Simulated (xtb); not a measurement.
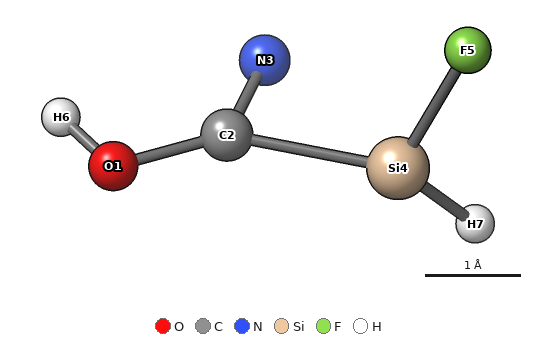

Fig. 1: The starting structure (ball-and-stick view, seen at a tilt; atoms are numbered from 1 in the order of the input). Bond lengths as drawn: C–N 1.27 Å, C–O 1.26 Å, C–Si 1.85 Å, F–Si 1.62 Å, H–O 0.90 Å and H–Si 1.42 Å.

**Run report: CH2FNOSi, geometry relaxation (part 1 of 3)**

CH2FNOSi, computed with GFN-FF, ALPB solvent cs2 (xtb 6.7.1).

Input file (coord)
```
$coord
     -1.743499117102      0.261135583984      3.114831791768  o
     -0.710416080387     -0.001349264453      0.982187043000  c
     -0.863464999221     -1.939000733325     -0.441600649433  n
      1.711853763419      1.060735399097     -1.302684593737  si
      0.407217082596      2.002289550965     -3.912022206072  f
     -2.831389880610     -1.019380632585      3.376857436757  h
      4.004392019044     -0.258042102318     -1.726826063505  h
$end
```

Machine: 1 thread of Intel Xeon (Granite Rapids), 96 GiB of memory available, shared host.

Launch command:
```bash
xtb coord --gfnff --alpb cs2 --cma --opt tight > out.txt
```

Log
```
* xtb version 6.7.1
   ID    Z sym.   atoms
    1    8 o      1
    2    6 c      2
    3    7 n      3
    4   14 si     4
    5    9 f      5
    6    1 h      6, 7

           -------------------------------------------------
          |                Calculation Setup                |
           -------------------------------------------------

          program call               : xtb coord --gfnff --alpb cs2 --cma --opt tight
          coordinate file            : coord
          omp threads                :                     1

          ==================== Thresholds ====================
          CN  :   150.00000
          rep :   500.00000
          disp:  2500.00000
          HB1 :   250.00000
          HB2 :   450.00000

          Pauling EN used:
          Z : 1  EN :  2.20
          Z : 6  EN :  2.55
          Z : 7  EN :  3.04
          Z : 8  EN :  3.44
          Z : 9  EN :  3.98
          Z :14  EN :  1.90
          electric field strengths (au): 0.000

           -------------------------------------------------
          |           Force Field Initialization            |
           -------------------------------------------------

          distances ...
          ----------------------------------------
          generating topology and atomic info file ...
          pair mat ...
          computing topology distances matrix with Floyd-Warshall algo ...
          making topology EEQ charges ...
          #fragments for EEQ constrain: 1
          ----------------------------------------
          generating topology and atomic info file ...
          pair mat ...
          computing topology distances matrix with Floyd-Warshall algo ...
          making topology EEQ charges ...
          #fragments for EEQ constrain: 1
          rings ...
          # BATM   14
          # H in HB   2

  atom   neighbors  erfCN metchar sp-hybrid imet pi  qest     coordinates
    1  o       2    1.93   0.00         3    0    1  -0.398    2.302247    2.282791   -0.834786
    2  c       3    2.79   0.00         2    0    1   0.150    0.292650    1.269867   -0.047488
    3  n       2    1.75   0.00         2    0    1  -0.172   -0.106754    0.452676    2.183602
    4  si      4    3.37   0.09         3    0    0   0.369   -2.743425   -0.292629   -0.793752
    5  f       1    0.98   0.00         0    0    0  -0.272   -5.100260    1.324808    0.313706
    6  h       1    0.98   0.00         0    0    0   0.277    3.332613    2.591714    0.482331
    7  h       1    0.97   0.01         0    0    0   0.046   -3.125483   -2.934454   -0.571047

          #atoms :   7
          #bonds :   7
          #angl  :   11
          #tors  :   11
          #nmol  :   1
          #optfrag :   1
           -------------------------------------------------
          |                   G F N - F F                   |
          |          A general generic force-field          |
          |                  Version 1.0.3                  |
           -------------------------------------------------
      * Solvation model:               ALPB
        Solvent                        cs2
        Parameter file                 internal GFN-FF/ALPB
        Dielectric constant                2.6400E+00
        Reference state                gsolv [1 M gas/solution]
        Free energy shift                  4.5141E-03 Eh       2.8326E+00 kcal/mol
        Temperature                        2.9815E+02 K
        Density                            1.2600E+00 kg/L
        Solvent mass                       7.6140E+01 g/mol
        Interaction kernel             P16
        Born radius scaling (c1)           1.2853E+00
        Born radii integrator          GBOBC
        Born offset                        0.0000E+00 a0       0.0000E+00 AA
        H-bond correction              false
        Ion screening                  false
        Surface tension                    1.0000E-05 Eh       1.5569E+01 dyn/cm
        Grid points                               230 per atom
          Number of HB bonds (bound hydrogen)     24
          Number of HB bonds (unbound hydrogen)   12
          Number of XB bonds                      0

 E+G (total)                   0 d,  0 h,  0 min,  0.000 sec
 distance/D3 list               ...        0 min,  0.000 sec (  0.499%)
 non bonded repulsion           ...        0 min,  0.000 sec (  5.649%)
 dCN                            ...        0 min,  0.000 sec (  2.775%)
 EEQ energy and q               ...        0 min,  0.000 sec (  4.691%)
 D3                             ...        0 min,  0.000 sec (  7.007%)
 EEQ gradient                   ...        0 min,  0.000 sec (  7.010%)
 bonds                          ...        0 min,  0.000 sec (  5.276%)
 bend and torsion               ...        0 min,  0.000 sec (  8.860%)
 bonded ATM                     ...        0 min,  0.000 sec (  2.497%)
 HB/XB (incl list setup)        ...        0 min,  0.000 sec ( 11.053%)
 GBSA                           ...        0 min,  0.000 sec ( 46.412%)

         :::::::::::::::::::::::::::::::::::::::::::::::::::::
         ::                     SUMMARY                     ::
         :::::::::::::::::::::::::::::::::::::::::::::::::::::
         :: total energy              -1.074363731531 Eh    ::
         :: total w/o Gsolv           -1.068745595662 Eh    ::
         :: total w/o Gsasa/hb        -1.073517061001 Eh    ::
         :: gradient norm              0.245877291846 Eh/a0 ::
         ::.................................................::
         :: bond energy               -1.077065344033 Eh    ::
         :: angle energy               0.035303339648 Eh    ::
         :: torsion energy             0.003457537962 Eh    ::
         :: repulsion energy           0.077990832586 Eh    ::
         :: electrostat energy        -0.106125504992 Eh    ::
         :: dispersion energy         -0.002648363209 Eh    ::
         :: HB energy                 -0.000000000191 Eh    ::
         :: XB energy                  0.000000000000 Eh    ::
         :: bonded atm energy          0.000341906566 Eh    ::
         :: external energy            0.000000000000 Eh    ::
         :: -> Gsolv                  -0.005618135869 Eh    ::
         ::    -> Gborn               -0.004771465339 Eh    ::
         ::    -> Gsasa               -0.005360734933 Eh    ::
         ::    -> Ghb                  0.000000000000 Eh    ::
         ::    -> Gshift               0.004514064402 Eh    ::
         :: add. restraining           0.000000000000 Eh    ::
         :: total charge               0.000000000000 e     ::
         :::::::::::::::::::::::::::::::::::::::::::::::::::::

      -----------------------------------------------------------
     |                   =====================                   |
     |                        A N C O P T                        |
     |                   =====================                   |
     |               Approximate Normal Coordinate               |
     |                Rational Function Optimizer                |
      -----------------------------------------------------------
      -----------------------------------------------------------
     |                   =====================                   |
     |                        A N C O P T                        |
     |                   =====================                   |
     |               Approximate Normal Coordinate               |
     |                Rational Function Optimizer                |
      -----------------------------------------------------------

          ...................................................
          :                      SETUP                      :
          :.................................................:
          :   optimization level             tight          :
          :   max. optcycles                   200          :
          :   ANC micro-cycles                  20          :
          :   degrees of freedom                15          :
          :.................................................:
          :   RF solver                   davidson          :
          :   write xtbopt.log                true          :
          :   linear?                        false          :
          :   energy convergence         0.1000000E-05 Eh   :
          :   grad. convergence          0.8000000E-03 Eh/α :
          :   maxmium RF displ.          1.0000000          :
          :   Hlow (freq-cutoff)         0.1000000E-01      :
          :   Hmax (freq-cutoff)         5.0000000          :
          :   S6 in model hess.         20.0000000          :
          ...................................................

generating ANC from exact Hessian ...
Using GFN-FF Lindh-Hessian
 Shifting diagonal of input Hessian by    0.0000000000000000
 Lowest  eigenvalues of input Hessian
    0.000000    0.000000    0.000000    0.000000    0.000000    0.000000
    0.011351    0.042711    0.067398    0.119570    0.141130    0.250642
    0.299537    0.506849    0.843868    1.212806    1.500899    1.709383
 Highest eigenvalues
    1.212806    1.500899    1.709383    2.621179    2.933187    2.988038

........................................................................
.............................. CYCLE    1 ..............................
........................................................................
     iter. time                 ...        0 min,  0.000 sec
 * total energy  :    -1.0743637 Eh     change        0.0000000E+00 Eh
   gradient norm :     0.2458773 Eh/α   predicted     0.0000000E+00 (   0.00%)
   displ. norm   :     0.3698907 α      lambda       -0.6238853E-01
   maximum displ.:     0.2121825 α      in ANC's #8, #2, #6, ...

........................................................................
.............................. CYCLE    2 ..............................
........................................................................
     iter. time                 ...        0 min,  0.000 sec
 * total energy  :    -1.1241699 Eh     change       -0.4980620E-01 Eh
   gradient norm :     0.1205808 Eh/α   predicted    -0.3546224E-01 ( -28.80%)
   displ. norm   :     0.4860743 α      lambda       -0.4654102E-01
   maximum displ.:     0.2937856 α      in ANC's #8, #2, #6, ...

........................................................................
.............................. CYCLE    3 ..............................
........................................................................
     iter. time                 ...        0 min,  0.000 sec
 * total energy  :    -1.1435045 Eh     change       -0.1933454E-01 Eh
   gradient norm :     0.0800751 Eh/α   predicted    -0.2876858E-01 (  48.79%)
   displ. norm   :     0.2426992 α      lambda       -0.8607926E-02
   maximum displ.:     0.1873096 α      in ANC's #1, #4, #2, ...

........................................................................
.............................. CYCLE    4 ..............................
........................................................................
     iter. time                 ...        0 min,  0.000 sec
 * total energy  :    -1.1483727 Eh     change       -0.4868237E-02 Eh
   gradient norm :     0.0351613 Eh/α   predicted    -0.4557474E-02 (  -6.38%)
   displ. norm   :     0.1439598 α      lambda       -0.2097912E-02
   maximum displ.:     0.0925871 α      in ANC's #4, #2, #3, ...

........................................................................
.............................. CYCLE    5 ..............................
........................................................................
     iter. time                 ...        0 min,  0.000 sec
 * total energy  :    -1.1498625 Eh     change       -0.1489760E-02 Eh
   gradient norm :     0.0208663 Eh/α   predicted    -0.1070696E-02 ( -28.13%)
   displ. norm   :     0.1453928 α      lambda       -0.1097323E-02
   maximum displ.:     0.0878365 α      in ANC's #4, #2, #1, ...

........................................................................
.............................. CYCLE    6 ..............................
........................................................................
     iter. time                 ...        0 min,  0.000 sec
 * total energy  :    -1.1505425 Eh     change       -0.6800435E-03 Eh
   gradient norm :     0.0123180 Eh/α   predicted    -0.5602577E-03 ( -17.61%)
   displ. norm   :     0.0719972 α      lambda       -0.3359402E-03
   maximum displ.:     0.0414767 α      in ANC's #1, #4, #3, ...

........................................................................
.............................. CYCLE    7 ..............................
........................................................................
     iter. time                 ...        0 min,  0.000 sec
 * total energy  :    -1.1507839 Eh     change       -0.2413481E-03 Eh
   gradient norm :     0.0094334 Eh/α   predicted    -0.1688412E-03 ( -30.04%)
   displ. norm   :     0.1674685 α      lambda       -0.3735495E-03
   maximum displ.:     0.1446618 α      in ANC's #1, #4, #3, ...

........................................................................
.............................. CYCLE    8 ..............................
........................................................................
     iter. time                 ...        0 min,  0.000 sec
 * total energy  :    -1.1510485 Eh     change       -0.2646019E-03 Eh
   gradient norm :     0.0084543 Eh/α   predicted    -0.1920118E-03 ( -27.43%)
   displ. norm   :     0.1553661 α      lambda       -0.2780682E-03
   maximum displ.:     0.1334402 α      in ANC's #1, #3, #6, ...

........................................................................
.............................. CYCLE    9 ..............................
........................................................................
     iter. time                 ...        0 min,  0.000 sec
 * total energy  :    -1.1512370 Eh     change       -0.1885136E-03 Eh
   gradient norm :     0.0063228 Eh/α   predicted    -0.1423933E-03 ( -24.47%)
   displ. norm   :     0.1139486 α      lambda       -0.1074567E-03
   maximum displ.:     0.1016952 α      in ANC's #1, #3, #5, ...

........................................................................
.............................. CYCLE   10 ..............................
........................................................................
     iter. time                 ...        0 min,  0.000 sec
 * total energy  :    -1.1513063 Eh     change       -0.6934394E-04 Eh
   gradient norm :     0.0052336 Eh/α   predicted    -0.5442543E-04 ( -21.51%)
   displ. norm   :     0.0535010 α      lambda       -0.5738920E-04
   maximum displ.:     0.0402783 α      in ANC's #1, #5, #3, ...

........................................................................
.............................. CYCLE   11 ..............................
........................................................................
     iter. time                 ...        0 min,  0.000 sec
 * total energy  :    -1.1513445 Eh     change       -0.3818264E-04 Eh
   gradient norm :     0.0044113 Eh/α   predicted    -0.2877744E-04 ( -24.63%)
   displ. norm   :     0.0620846 α      lambda       -0.5048187E-04
   maximum displ.:     0.0548426 α      in ANC's #1, #3, #5, ...
```

Run time: the xtb run behind this (7 atoms in its input) took 0.03 s of wall time on one thread of Intel Xeon 6975P-C (Granite Rapids). The machine was shared with other jobs.
